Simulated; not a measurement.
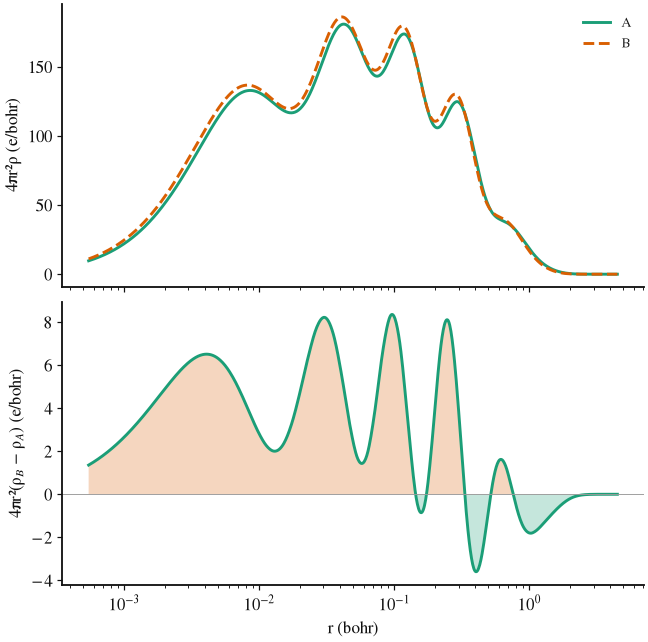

Two nuclei with the same 80 electrons, [Xe] 4f14 5d10 6s2, were computed: Pu¹⁴⁺; U¹²⁺. Computed with the in-house radial solver: scalar-relativistic Kohn-Sham, exchange-only LDA, spin-polarised, spherical densities, finite nucleus.

The plot shows both radial densities and the radial density of run B less that of run A; on the logarithmic r axis, areas aren't charges.

**Which run is A and which is B? Where does the charge move?**

A is U¹²⁺; B is Pu¹⁴⁺. B holds 1.7 electrons more than A where the difference is positive (most at r = 0.097 bohr) and 1.7 electrons fewer where it is negative (most at r = 0.41 bohr), with no net change. The larger nuclear charge draws every shell in.

Cost: of two timed runs behind this, the shorter took 11 s of wall time and the longer 15 s, on one thread (processor not recorded).
